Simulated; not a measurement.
# Stretching a chain: zigzag Ge chain

Runs of a zigzag Ge chain, by PBE; each point is a run of its own.

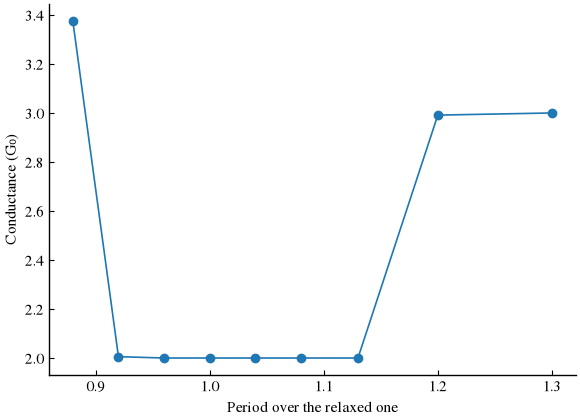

At the relaxed period the conductance is 2.00 G₀; squeezed to 0.88 of it the chain has 3.38 and drawn out to 1.30 it has 3.00. The sizes of the chain's magnetic moments add up to 0.5 μB a cell at 0.88 and 0.0 at 1.3. They change most between 0.88 and 0.92, from 0.5 to 0.0 μB, where the conductance goes from 3.38 to 2.01 G₀; runs started from other moments may change elsewhere. The atoms stay evenly spaced along the axis here, where a real chain might bend, pair up or break. The values count the open channels of a perfect chain, without contacts. Thermal smearing or an odd number of channels over both spins keeps some of them from being whole numbers.

Unless a measurement is named, the values are calculated.

Measured cost of this study's runs, whether or not they are used above (SCF and transmission, PBE, spin-polarised, Ge, 2 atoms, cutoff 420 eV), all on 4 threads of Arm Neoverse V2, shared host:

| k-mesh | runs | wall time |
| --- | --- | --- |
| 1×1×23 | 1 | 52 s |
| 1×1×22 | 1 | 47 s |
| 1×1×21 | 2 | 40 to 42 s each |
| 1×1×20 | 1 | 46 s |
| 1×1×19 | 1 | 45 s |
| 1×1×18 | 1 | 35 s |
| 1×1×17 | 1 | 33 s |
| 1×1×16 | 1 | 32 s |
